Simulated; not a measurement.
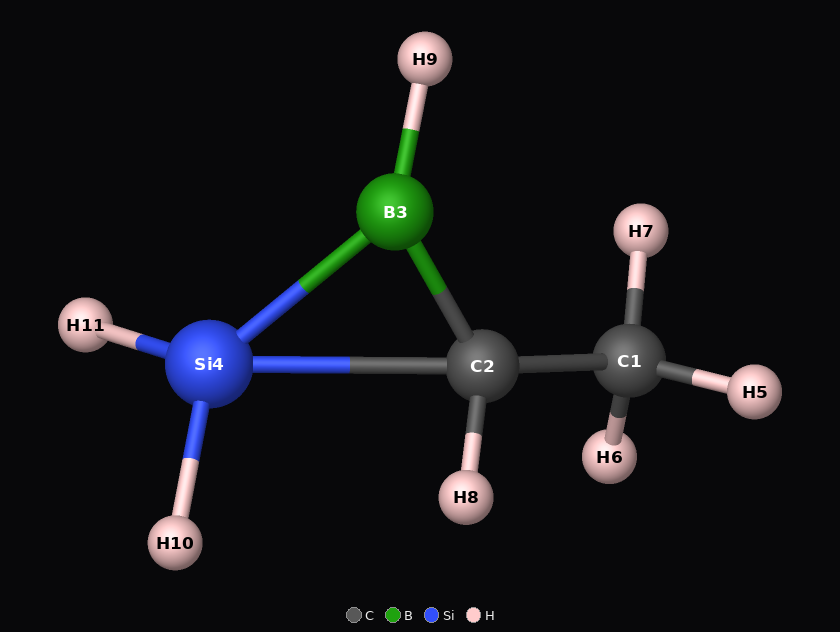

Harmonic vibrations computed with RKS PBE0-D4/def2-TZVP at a stationary point of the same level.

Q: Minimum or transition state?

A: A minimum: no imaginary frequency, and the lowest mode lies at 145 cm⁻¹.

Q: How many vibrational modes are there, and where do they lie?

A: 27 modes: 145, 183, 280, 338, 498, 556, 605, 676, 746, 792, 895, 926, 980, 1037, 1067, 1208, 1390, 1396, 1480, 1486, 2205, 2252, 2684, 3038, 3077, 3099, 3137 cm⁻¹.

Cost: the PBE0-D4/def2-TZVP vibrational analysis behind this (11 atoms in its input) took 3.4 min on 2 threads of Arm Neoverse V1. The host was shared, so the time is rough. The program was a development build.
